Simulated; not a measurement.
# GaAsSe3: a trial structure relaxed, part 2 of 2

Aim: relax a trial structure of GaAsSe3 and see where it ends.

DFT PBE, scalar-relativistic, plane waves, PAW. The steps go on from the part before.

## 3. Full relaxation

input.yaml

```yaml
crystal:
  lattice:
    - [4.67466517, 0.0, 0.0]
    - [0.0, 4.82546082, 0.0]
    - [0.0, 0.0, 5.08000384]
  atoms:
    - { symbol: Ga, position: [0.5, 0.5, 0.5] }
    - { symbol: As, position: [0.0, 0.0, 0.0] }
    - { symbol: Se, position: [0.0, 0.5, 0.5] }
    - { symbol: Se, position: [0.5, 0.5, 0.0] }
    - { symbol: Se, position: [0.5, 0.0, 0.5] }
basis:
  ecutwfc: 420
kpoints:
  mp_grid: { grid: [8, 8, 8] }
hamiltonian:
  xc: pbe
scf:
  occupations: { method: gaussian, width: 0.1 }
output:
  forces: true
  stress: true
  eigenvalues: true
relax:
  adjacent_minimum: "off"
  f_tol: 0.01
  max_steps: 80
  cell: { stress_tol: 0.05 }
```

Command:

```sh
> dft run input.yaml --threads 1 --pin off --max-ram 2560MiB --backend cpu --events-out ev --progress --plain --runs-dir out
```

The program printed:

```text
Warning: RAYON_NUM_THREADS=1 ignored (pool sized by the plan → 1); use --threads N
Engine: dft, aarch64-unknown-linux-gnu
Pseudopotentials: kind: paw
Pseudopotential: Ga, paw, valence charge 13, recommended cutoff 420 eV (normal), Ga.paw
Pseudopotential: As, paw, valence charge 15, recommended cutoff 420 eV (normal), As.paw
Pseudopotential: Se, paw, valence charge 16, recommended cutoff 420 eV (normal), Se.paw
Functional definition: PBE
  parameter kappa = 0.804
  parameter beta = 0.06672455060314922
  exchange = pbe_x(kappa = kappa, mu = beta*pi^2/3)
  correlation = pbe_c(beta = beta)
Crystal: 5 atoms, lattice volume = 114.592 Å³
Basis set: ecut = 420 eV, 2243 PW (Γ), exchange–correlation on 64×72×72 points (8 copies of the dense FFT grid, shifted against one another)
Bands: 46, of which v1, the nominal top of the filled ones, is band 38 counted from 1 (37 counted from 0)
Symmetry: 8 space group operations
Space group: Pmmm (ITA 47), of the structure as read, at distance tolerance 4.9e-5 Å
k-points: 125 of 512
Non-local potential: Ga, projectors of the file, l = 0: 2, l = 1: 2, l = 2: 3, l = 3: 1
Non-local potential: As, projectors of the file, l = 0: 2, l = 1: 2, l = 2: 3, l = 3: 1
Non-local potential: Se, projectors of the file, l = 0: 2, l = 1: 2, l = 2: 3, l = 3: 1
PAW form: soft (Blöchl's): semilocal exchange-correlation on the pseudo side does not see the compensation charge
PAW one-centre angular grid: Ga, 590 points (default); XC on 64 Gauss nodes
PAW one-centre angular grid: As, 590 points (default); XC on 64 Gauss nodes
PAW one-centre angular grid: Se, 590 points (default); XC on 64 Gauss nodes
Initial density: superposition of atomic densities (neutral atoms: chi_scale 0, normalization atom), corrected by the library's trained network
Initial wavefunctions: pseudopotential atomic-orbital guess
Functional: x = pbe(κ = 0.804, μ = 0.2195149727645171), c = pbe(β = 0.06672455060314922)
SCF iter   1: F=—  HF=-25043.661309 eV  |F-HF|=—  |Δ(HF+E_count)|=         —  Δρ=3.45e-3  dr2=3.11e-2  ethr=1.77e-3  ⟨swp⟩=6.4  Hψ=22171  notcnv=0  defer=15
preconditioner: auto → Kerker (q_TF=auto, 2.548 Å⁻¹)  [metal: Δε(μ)=0.020 eV  Ē_g=12.313 eV  σ=0.100 eV  W_gap=0.11  n_scr=28 (ndim 8)  ℏωp=20.8 eV  f_vac=0.010  D(μ)=4.97/eV (n_scr^D=36)]
SCF iter   2: F=—  HF=-25043.658441 eV  |F-HF|=—  |Δ(HF+E_count)|=   2.87e-3  Δρ=2.08e-3  dr2=1.27e-2  ethr=4.09e-5  ⟨swp⟩=1.0  Hψ=6759  notcnv=0  defer=20
SCF iter   3: F=—  HF=-25043.656832 eV  |F-HF|=—  |Δ(HF+E_count)|=   1.61e-3  Δρ=3.78e-4  dr2=3.26e-4  ethr=1.67e-5  ⟨swp⟩=2.1  Hψ=6709  notcnv=0  defer=20
SCF iter   4: F=—  HF=-25043.656708 eV  |F-HF|=—  |Δ(HF+E_count)|=   1.23e-4  Δρ=2.30e-4  dr2=9.28e-5  ethr=4.29e-7  ⟨swp⟩=2.0  Hψ=10203  notcnv=0  defer=20
SCF iter   5: F=—  HF=-25043.656664 eV  |F-HF|=—  |Δ(HF+E_count)|=   4.47e-5  Δρ=8.65e-5  dr2=1.37e-5  ethr=1.22e-7  ⟨swp⟩=2.4  Hψ=7270  notcnv=0  defer=20
SCF iter   6: F=—  HF=-25043.656667 eV  |F-HF|=—  |Δ(HF+E_count)|=   3.24e-6  Δρ=5.50e-5  dr2=4.68e-6  ethr=1.80e-8  ⟨swp⟩=2.0  Hψ=10198  notcnv=0  defer=20
SCF iter   7: F=—  HF=-25043.656665 eV  |F-HF|=—  |Δ(HF+E_count)|=   1.63e-6  Δρ=2.48e-5  dr2=1.44e-6  ethr=6.16e-9  ⟨swp⟩=2.0  Hψ=7375  notcnv=0  defer=20
SCF iter   8: F=-25043.656666 eV  HF=-25043.656666 eV  |F-HF|=6.80e-9  |Δ(HF+E_count)|=   3.01e-7  Δρ=6.97e-6  dr2=8.74e-8  ethr=1.32e-10  ⟨swp⟩=8.3  Hψ=28307  notcnv=0
SCF 1 converged in 8 iterations: F = -25043.656666 eV  dr2 = 8.74e-8
relax step   1: F+E_penalty+E_count = -25043.65666559 eV  Δ(F+E_penalty+E_count) = +0.000e0 eV  max|allowed force component| = 4.891e-30 eV/Å  Δτ_max = 0.0000 Å  P = +3.129 GPa  Ω = 114.592 Å³  (8 SCF iters, dr2 threshold 1.00e-7 eV, accepted)
Crystal: 5 atoms, lattice volume = 118.817 Å³
Basis set: ecut = 420 eV, 2341 PW (Γ), exchange–correlation on 64×72×72 points (8 copies of the dense FFT grid, shifted against one another)
Initial density: handed on by an earlier stage of this run
Initial wavefunctions: those handed on with the density
iter 1 solved again at ethr=1.44e-5 eV; its pass at ethr=3.10e-3 eV (dr2=1.10e-2 eV) is discarded
SCF iter   1: F=—  HF=-25043.781366 eV  |F-HF|=—  |Δ(HF+E_count)|=         —  Δρ=2.30e-3  dr2=1.09e-2  ethr=1.44e-5  ⟨swp⟩=1.3  Hψ=30893  notcnv=0
preconditioner: auto → LDOS  [metal: Δε(μ)=0.002 eV  Ē_g=12.122 eV  σ=0.100 eV  W_gap=0.01  n_scr=28 (ndim 8)  ℏωp=20.4 eV  f_vac=0.011  D(μ)=5.33/eV (n_scr^D=40)  β→1.0]
SCF iter   2: F=—  HF=-25043.779121 eV  |F-HF|=—  |Δ(HF+E_count)|=   2.24e-3  Δρ=8.03e-4  dr2=6.20e-4  ethr=1.44e-5  ⟨swp⟩=2.0  Hψ=7989  notcnv=0
SCF iter   3: F=—  HF=-25043.779221 eV  |F-HF|=—  |Δ(HF+E_count)|=   1.00e-4  Δρ=5.69e-4  dr2=3.70e-4  ethr=8.16e-7  ⟨swp⟩=2.7  Hψ=10258  notcnv=0
SCF iter   4: F=—  HF=-25043.778960 eV  |F-HF|=—  |Δ(HF+E_count)|=   2.62e-4  Δρ=1.51e-4  dr2=4.36e-5  ethr=4.87e-7  ⟨swp⟩=2.3  Hψ=10142  notcnv=0
SCF iter   5: F=—  HF=-25043.778920 eV  |F-HF|=—  |Δ(HF+E_count)|=   4.02e-5  Δρ=4.10e-5  dr2=2.93e-6  ethr=5.74e-8  ⟨swp⟩=2.0  Hψ=8003  notcnv=0
SCF iter   6: F=—  HF=-25043.778919 eV  |F-HF|=—  |Δ(HF+E_count)|=   3.58e-7  Δρ=1.72e-5  dr2=6.94e-7  ethr=6.58e-10  ⟨swp⟩=7.4  Hψ=28607  notcnv=0
SCF iter   7: F=-25043.778919 eV  HF=-25043.778919 eV  |F-HF|=1.39e-8  |Δ(HF+E_count)|=   2.27e-8  Δρ=4.50e-6  dr2=3.60e-8  ethr=6.58e-10  ⟨swp⟩=5.0  Hψ=22818  notcnv=0
SCF 2 converged in 7 iterations: F = -25043.778919 eV  dr2 = 3.60e-8
relax step   2: F+E_penalty+E_count = -25043.77891934 eV  Δ(F+E_penalty+E_count) = -1.223e-1 eV  max|allowed force component| = 1.104e-30 eV/Å  Δτ_max = 0.0000 Å  P = +0.559 GPa  Ω = 118.817 Å³  energy of the carried Pulay correction = -6.455e-4 eV  (7 SCF iters, dr2 threshold 5.00e-7 eV, accepted)
Crystal: 5 atoms, lattice volume = 119.585 Å³
Basis set: ecut = 420 eV, 2329 PW (Γ), exchange–correlation on 64×72×72 points (8 copies of the dense FFT grid, shifted against one another)
iter 1 solved again at ethr=1.23e-5 eV; its pass at ethr=3.10e-3 eV (dr2=9.32e-3 eV) is discarded
SCF iter   1: F=—  HF=-25043.815723 eV  |F-HF|=—  |Δ(HF+E_count)|=         —  Δρ=1.98e-3  dr2=9.35e-3  ethr=1.23e-5  ⟨swp⟩=1.5  Hψ=32137  notcnv=0
preconditioner: auto → LDOS  [metal: Δε(μ)=0.021 eV  Ē_g=12.115 eV  σ=0.100 eV  W_gap=0.12  n_scr=26 (ndim 8)  ℏωp=20.4 eV  f_vac=0.010  D(μ)=5.13/eV (n_scr^D=32)  β→1.0]
SCF iter   2: F=—  HF=-25043.814158 eV  |F-HF|=—  |Δ(HF+E_count)|=   1.57e-3  Δρ=4.63e-4  dr2=3.97e-4  ethr=1.23e-5  ⟨swp⟩=2.0  Hψ=6445  notcnv=0
SCF iter   3: F=—  HF=-25043.814235 eV  |F-HF|=—  |Δ(HF+E_count)|=   7.66e-5  Δρ=2.29e-4  dr2=1.25e-4  ethr=5.22e-7  ⟨swp⟩=2.0  Hψ=10505  notcnv=0
SCF iter   4: F=—  HF=-25043.814176 eV  |F-HF|=—  |Δ(HF+E_count)|=   5.88e-5  Δρ=7.53e-5  dr2=5.21e-6  ethr=1.64e-7  ⟨swp⟩=2.0  Hψ=10493  notcnv=0
SCF iter   5: F=—  HF=-25043.814173 eV  |F-HF|=—  |Δ(HF+E_count)|=   2.61e-6  Δρ=2.98e-5  dr2=7.39e-7  ethr=6.58e-10  ⟨swp⟩=9.4  Hψ=32741  notcnv=0
SCF iter   6: F=-25043.814173 eV  HF=-25043.814173 eV  |F-HF|=9.20e-8  |Δ(HF+E_count)|=   5.70e-7  Δρ=7.93e-6  dr2=1.54e-7  ethr=6.58e-10  ⟨swp⟩=6.3  Hψ=26832  notcnv=0
SCF 3 converged in 6 iterations: F = -25043.814173 eV  dr2 = 1.54e-7
relax step   3: F+E_penalty+E_count = -25043.81417251 eV  Δ(F+E_penalty+E_count) = -3.525e-2 eV  max|allowed force component| = 3.376e-29 eV/Å  Δτ_max = 0.0000 Å  P = +0.043 GPa  Ω = 119.585 Å³  energy of the carried Pulay correction = -7.539e-4 eV  (6 SCF iters, dr2 threshold 5.00e-7 eV, accepted)
Crystal: 5 atoms, lattice volume = 119.618 Å³
Basis set: ecut = 420 eV, 2325 PW (Γ), exchange–correlation on 64×72×72 points (8 copies of the dense FFT grid, shifted against one another)
iter 1 solved again at ethr=1.54e-7 eV; its pass at ethr=3.10e-3 eV (dr2=1.17e-4 eV) is discarded
SCF iter   1: F=—  HF=-25043.814587 eV  |F-HF|=—  |Δ(HF+E_count)|=         —  Δρ=2.17e-4  dr2=1.20e-4  ethr=1.54e-7  ⟨swp⟩=3.0  Hψ=30005  notcnv=0
preconditioner: auto → LDOS  [metal: Δε(μ)=0.036 eV  Ē_g=12.116 eV  σ=0.100 eV  W_gap=0.20  n_scr=26 (ndim 8)  ℏωp=20.4 eV  f_vac=0.010  D(μ)=5.14/eV (n_scr^D=32)  β→1.0]
SCF iter   2: F=—  HF=-25043.814588 eV  |F-HF|=—  |Δ(HF+E_count)|=   8.73e-7  Δρ=5.18e-5  dr2=5.09e-6  ethr=1.54e-7  ⟨swp⟩=2.0  Hψ=6428  notcnv=0
SCF iter   3: F=—  HF=-25043.814589 eV  |F-HF|=—  |Δ(HF+E_count)|=   1.05e-6  Δρ=3.42e-5  dr2=2.52e-6  ethr=2.92e-10  ⟨swp⟩=9.2  Hψ=34828  notcnv=0
SCF iter   4: F=-25043.814588 eV  HF=-25043.814588 eV  |F-HF|=1.01e-7  |Δ(HF+E_count)|=   1.55e-6  Δρ=8.17e-6  dr2=9.00e-8  ethr=2.92e-10  ⟨swp⟩=4.0  Hψ=30522  notcnv=0
SCF 4 converged in 4 iterations: F = -25043.814588 eV  dr2 = 9.00e-8
relax step   4: F+E_penalty+E_count = -25043.81458775 eV  Δ(F+E_penalty+E_count) = -4.152e-4 eV  max|allowed force component| = 3.376e-29 eV/Å  Δτ_max = 0.0000 Å  P = +0.026 GPa  Ω = 119.618 Å³  energy of the carried Pulay correction = -7.581e-4 eV  (4 SCF iters, dr2 threshold 2.22e-7 eV, accepted)
Crystal: 5 atoms, lattice volume = 119.671 Å³
iter 1 solved again at ethr=5.52e-9 eV; its pass at ethr=3.10e-3 eV (dr2=4.20e-6 eV) is discarded
SCF iter   1: F=—  HF=-25043.814575 eV  |F-HF|=—  |Δ(HF+E_count)|=         —  Δρ=4.09e-5  dr2=4.18e-6  ethr=5.52e-9  ⟨swp⟩=3.0  Hψ=29819  notcnv=0
preconditioner: auto → LDOS  [metal: Δε(μ)=0.038 eV  Ē_g=12.115 eV  σ=0.100 eV  W_gap=0.21  n_scr=26 (ndim 8)  ℏωp=20.4 eV  f_vac=0.010  D(μ)=5.14/eV (n_scr^D=32)  β→1.0]
SCF iter   2: F=—  HF=-25043.814596 eV  |F-HF|=—  |Δ(HF+E_count)|=   2.07e-5  Δρ=9.50e-6  dr2=1.67e-7  ethr=5.50e-9  ⟨swp⟩=2.0  Hψ=6572  notcnv=0
SCF iter   3: F=—  HF=-25043.814596 eV  |F-HF|=—  |Δ(HF+E_count)|=   3.45e-8  Δρ=5.71e-6  dr2=8.74e-8  ethr=8.81e-12  ⟨swp⟩=8.1  Hψ=33338  notcnv=0
SCF iter   4: F=-25043.814596 eV  HF=-25043.814596 eV  |F-HF|=3.09e-9  |Δ(HF+E_count)|=   5.03e-8  Δρ=1.56e-6  dr2=3.10e-9  ethr=8.81e-12  ⟨swp⟩=4.0  Hψ=30607  notcnv=0
SCF 5 converged in 4 iterations: F = -25043.814596 eV  dr2 = 3.10e-9
relax step   5: F+E_penalty+E_count = -25043.81459610 eV  Δ(F+E_penalty+E_count) = -8.349e-6 eV  max|allowed force component| = 3.818e-29 eV/Å  Δτ_max = 0.0000 Å  P = +0.002 GPa  Ω = 119.671 Å³  energy of the carried Pulay correction = -7.662e-4 eV  (4 SCF iters, dr2 threshold 6.69e-9 eV, accepted)
Basis set: ecut = 420 eV, 2325 PW (Γ), exchange–correlation on 72×72×72 points (8 copies of the dense FFT grid, shifted against one another)
Initial wavefunctions: pseudopotential atomic-orbital guess (no wavefunctions were taken with the density)
iter 1 solved again at ethr=4.05e-8 eV; its pass at ethr=3.10e-3 eV (dr2=3.08e-5 eV) is discarded
SCF iter   1: F=—  HF=-25043.807008 eV  |F-HF|=—  |Δ(HF+E_count)|=         —  Δρ=8.23e-4  dr2=1.91e-5  ethr=4.05e-8  ⟨swp⟩=2.8  Hψ=35273  notcnv=0
preconditioner: auto → Kerker (q_TF=auto, 2.529 Å⁻¹)  [metal: Δε(μ)=0.038 eV  Ē_g=12.115 eV  σ=0.100 eV  W_gap=0.21  n_scr=26 (ndim 8)  ℏωp=20.4 eV  f_vac=0.010  D(μ)=5.14/eV (n_scr^D=32)]
SCF iter   2: F=—  HF=-25043.813315 eV  |F-HF|=—  |Δ(HF+E_count)|=   6.31e-3  Δρ=4.18e-4  dr2=4.76e-6  ethr=2.51e-8  ⟨swp⟩=2.0  Hψ=7315  notcnv=0
SCF iter   3: F=—  HF=-25043.815430 eV  |F-HF|=—  |Δ(HF+E_count)|=   2.11e-3  Δρ=2.79e-5  dr2=6.26e-8  ethr=6.26e-9  ⟨swp⟩=2.0  Hψ=8003  notcnv=0
SCF iter   4: F=—  HF=-25043.815438 eV  |F-HF|=—  |Δ(HF+E_count)|=   8.41e-6  Δρ=5.13e-6  dr2=1.91e-8  ethr=8.24e-11  ⟨swp⟩=3.1  Hψ=10496  notcnv=0
SCF iter   5: F=—  HF=-25043.815438 eV  |F-HF|=—  |Δ(HF+E_count)|=   9.37e-8  Δρ=1.85e-6  dr2=5.31e-9  ethr=2.51e-11  ⟨swp⟩=2.0  Hψ=7571  notcnv=0
SCF iter   6: F=—  HF=-25043.815438 eV  |F-HF|=—  |Δ(HF+E_count)|=   7.37e-9  Δρ=7.57e-7  dr2=1.24e-9  ethr=6.99e-12  ⟨swp⟩=2.0  Hψ=7987  notcnv=0
SCF iter   7: F=—  HF=-25043.815438 eV  |F-HF|=—  |Δ(HF+E_count)|=  7.64e-10  Δρ=3.83e-7  dr2=3.36e-10  ethr=1.64e-12  ⟨swp⟩=2.9  Hψ=11023  notcnv=0
SCF iter   8: F=-25043.815438 eV  HF=-25043.815438 eV  |F-HF|=0.00e0  |Δ(HF+E_count)|=  3.13e-10  Δρ=1.25e-7  dr2=4.88e-11  ethr=1.00e-12  ⟨swp⟩=3.0  Hψ=20565  notcnv=0
SCF 6 converged in 8 iterations: F = -25043.815438 eV  dr2 = 4.88e-11
relax step   6: F+E_penalty+E_count = -25043.81543817 eV  Δ(F+E_penalty+E_count) = -8.421e-4 eV  max|allowed force component| = 3.850e-29 eV/Å  Δτ_max = 0.0000 Å  P = +0.003 GPa  Ω = 119.671 Å³  stress off target by 8.85e-3 GPa  SCF on the basis re-selected at this cell (its energy is not comparable with the rows above)  (8 SCF iters)
basis re-selected at this cell: Δ(F+E_penalty+E_count) = -8.421e-4 eV, ΔP = +0.001 GPa vs the last step (what re-selecting the basis moved, of the pressure what is left beyond the Pulay correction that the steps carried, after the strain that the cell walked since its last selection, with what the two solves' SCF thresholds leave and, on support functions, any second-order correction that the steps lacked; it is no measure of the basis error at this ecutwfc). The dense FFT grid was sized anew with the basis: this SCF ran on 36×36×36 points, the steps before it on 32×36×36, so part of this shift can come from that change (see relax.cell in the input reference). This SCF's stress stands 8.85e-3 GPa from its target on what of the cell is left free (relax.cell.stress_tol is 5.00e-2 GPa) and its largest allowed force component is 3.85e-29 eV/Å (relax.f_tol is 1.00e-2 eV/Å): within both
SCF converged after 8 iterations
Free energy (F): -25043.815438 eV
Harris-Foulkes:  -25043.815438 eV  (|F-HF|=0.00e0)
Internal energy: -25043.789745 eV  (E = F + TS)
E sigma→0 (E₀):  -25043.802592 eV
Entropy (-TS):   -0.025693 eV (-5.139 meV/atom)
Fermi energy:    7.753606 eV
--- Per-component energies (eV) ---
  E_band       = -1489.397655
  E_kinetic    = 566.576324
  E_local      = -11090.928269  (includes V_loc(G=0)·N_el)
  E_nonlocal   = -2030.509857
  E_hartree    = 5507.977002
  E_xc         = -456.201720
  E_vxc        = -425.452739  (∫ρ·V_xc dr)
  E_paw        = -9559.095405  (= ΣΔE_a)
  E_vpaw       = 474.964434  (= ΣTr[D̂ρ^β])
  E_aug_tail   = -0.001900  (compensation charges beyond the density's cutoff)
  E_ewald      = -7981.605921
  E_smearing   = -0.025693  (= −TS)
  E_closure    = -0.000000  (closes the sum)
  Σ components = -25043.815438   (vs F -25043.815438, Δ=0.00e0)
--- Forces (eV/Å), atoms counted from 1 ---
  atom   1  Ga     0.00000000     0.00000000    -0.00000000
  atom   2  As    -0.00000000     0.00000000     0.00000000
  atom   3  Se     0.00000000     0.00000000    -0.00000000
  atom   4  Se    -0.00000000     0.00000000    -0.00000000
  atom   5  Se     0.00000000     0.00000000    -0.00000000
  max |Σ_I F_I| component: 6.00e-29 eV/Å
--- Stress (GPa, compression-positive) ---
        0.008854      -0.000000      -0.000000
       -0.000000       0.000609      -0.000000
       -0.000000      -0.000000      -0.000691
  P = ⅓ Tr σ = 0.0029 GPa (0.029 kbar)
--- Band table (eV; the first three rows and the last of 125) ---
  k-point 0: bands = ["-39.7153", "-39.7135", "-39.7135", "-39.6996", "-39.6996", "-39.6996", "-39.6966", "-39.6966", "-39.6966", "-39.6737", "-39.6736", "-39.6728", "-39.6728", "-39.6727", "-39.6723", "-28.7013", "-28.7013", "-28.7007", "-28.7007", "-28.7007", "-7.3820", "-7.3818", "-7.0739", "-7.0739", "-7.0739", "-6.5219", "-3.6596", "-3.6592", "-2.0135", "2.5991", "2.5992", "2.5993", "5.6663", "6.3670", "6.3674", "6.3674", "6.9939", "6.9939", "6.9939", "9.5202", "9.5202", "9.5203", "13.1188", "13.1192", "13.3861", "13.3866"]
  k-point 1: bands = ["-39.7152", "-39.7135", "-39.7135", "-39.6996", "-39.6995", "-39.6995", "-39.6967", "-39.6967", "-39.6966", "-39.6736", "-39.6736", "-39.6728", "-39.6728", "-39.6727", "-39.6723", "-28.7013", "-28.7013", "-28.7007", "-28.7007", "-28.7007", "-7.3818", "-7.3694", "-7.0746", "-7.0745", "-7.0739", "-6.4582", "-3.8072", "-3.6552", "-2.0430", "2.6579", "2.6580", "2.6920", "5.3138", "6.2828", "6.2830", "6.8899", "6.9393", "6.9395", "7.0587", "9.2056", "9.3978", "9.3978", "13.3643", "13.4357", "13.4684", "13.7693"]
  k-point 2: bands = ["-39.7150", "-39.7137", "-39.7135", "-39.6996", "-39.6991", "-39.6991", "-39.6970", "-39.6970", "-39.6966", "-39.6736", "-39.6735", "-39.6728", "-39.6728", "-39.6727", "-39.6724", "-28.7013", "-28.7013", "-28.7007", "-28.7007", "-28.7007", "-7.3813", "-7.3421", "-7.0762", "-7.0762", "-7.0738", "-6.2669", "-4.2002", "-3.6453", "-2.0864", "2.7907", "2.8169", "2.8171", "5.2368", "5.9534", "5.9536", "6.6613", "6.9723", "6.9727", "8.1409", "8.5743", "9.0954", "9.0955", "13.7064", "14.0414", "14.2757", "14.7851"]
  k-point 124: bands = ["-39.7139", "-39.7139", "-39.7139", "-39.6983", "-39.6983", "-39.6983", "-39.6979", "-39.6978", "-39.6978", "-39.6732", "-39.6732", "-39.6731", "-39.6731", "-39.6726", "-39.6725", "-28.7013", "-28.7013", "-28.7007", "-28.7007", "-28.7007", "-7.2158", "-7.2157", "-7.0834", "-7.0834", "-7.0834", "-4.7635", "-4.7631", "-4.7630", "-2.1983", "-1.0948", "3.5192", "3.5192", "3.5193", "7.4380", "7.4385", "8.4970", "8.4975", "8.4976", "9.3364", "9.3365", "9.3370", "11.4950", "11.4952", "11.4969", "14.5048", "15.2102"]
--- Relaxed structure (5 steps of the walk, 5 accepted, 1 SCFs on fresh bases) ---
  F+E_penalty+E_count = -25043.81543817 eV   max|allowed force component| = 3.850e-29 eV/Å   (the final SCF, on the basis selected at the relaxed cell)
  cell:  # Å, volume = 119.6709 Å³
    - [4.927565591236594, 0.0, 0.0]
    - [0.0, 4.928046759085887, 0.0]
    - [0.0, 0.0, 4.928122338055618]
  atoms:
    - { symbol: Ga, position: [0.49999999999999994, 0.49999999999999994, 0.5] }
    - { symbol: As, position: [-3.862435612394959e-36, 0.0, 0.0] }
    - { symbol: Se, position: [1.673722098704482e-35, 0.49999999999999994, 0.5] }
    - { symbol: Se, position: [0.49999999999999994, 0.49999999999999994, 0.0] }
    - { symbol: Se, position: [0.49999999999999994, 0.0, 0.5] }
```

Wall time 7.5 min (1 thread of Arm Neoverse N1, shared host); peak memory 0.74 GiB.

Relaxation path:

| step | energy from step 1 (eV/cell) | largest force component (eV/Å) | pressure (GPa) | volume (Å³) |
| --- | --- | --- | --- | --- |
| 1 | 0.0000 | 0.0000 | 3.13 | 114.59 |
| 2 | -0.1223 | 0.0000 | 0.56 | 118.82 |
| 3 | -0.1575 | 0.0000 | 0.04 | 119.58 |
| 4 | -0.1579 | 0.0000 | 0.03 | 119.62 |
| 5 | -0.1579 | 0.0000 | 0.00 | 119.67 |
| 6 | -0.1588 | 0.0000 | 0.00 | 119.67 |

Step 1 is the start. Step 6 repeats the geometry before it on a plane-wave basis chosen anew for that cell, so its energy need not be comparable with the rows above.

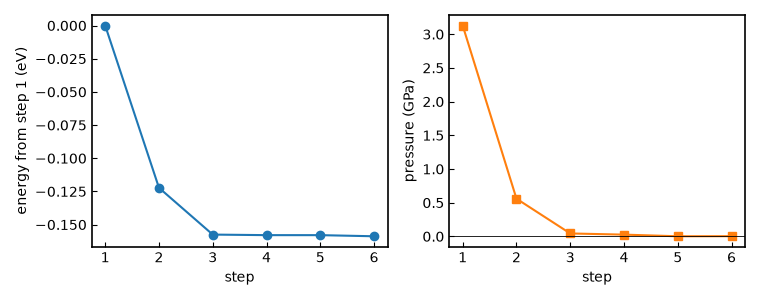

Energy and pressure along the relaxation.

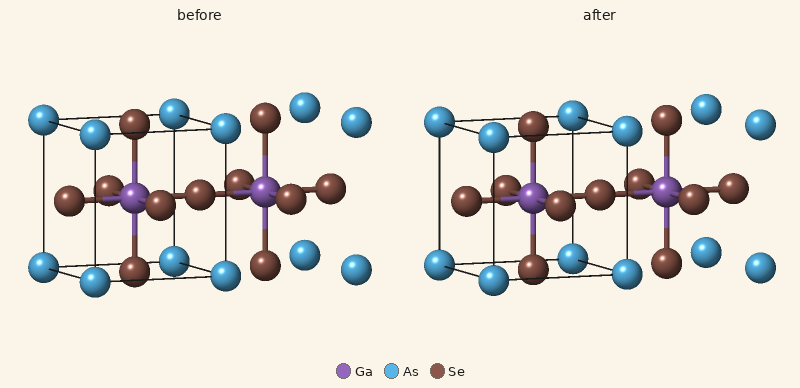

Before and after, at one scale.

|  | before | after | change |
| --- | --- | --- | --- |
| a (Å) | 4.675 | 4.928 | +5.4 % |
| b (Å) | 4.825 | 4.928 | +2.1 % |
| c (Å) | 5.080 | 4.928 | -3.0 % |
| volume (Å³/atom) | 22.92 | 23.93 | +4.4 % |
| shortest distance (Å) | 2.337 | 2.464 | +5.4 % |
| space group (0.01 Å) | Pmmm | Pm-3m | changed |

## 4. Results

What follows sums up all 2 parts. Changes of volume or cell count from the first structure of part 1.

```
                              quantity                                                                      value
symmetry at the end (tolerance 0.05 Å)                                                space group Pm-3m (No. 221)
                     conventional cell  a = 4.928 Å, b = 4.928 Å, c = 4.928 Å, α = 90.00°, β = 90.00°, γ = 90.00°
                                volume                                                              23.93 Å³/atom
              energy over the elements                                                              +0.52 eV/atom
                       gap on the mesh                                                               none (metal)
```

**Reading.** The symmetry goes from space group Pmmm (No. 47) to space group Pm-3m (No. 221), and the volume per atom grows by 4.4 % from the first guess. The formation energy is positive, so the separate elements lie lower. No finished test with a distortion of lower symmetry is shown, so the end may be a saddle point.
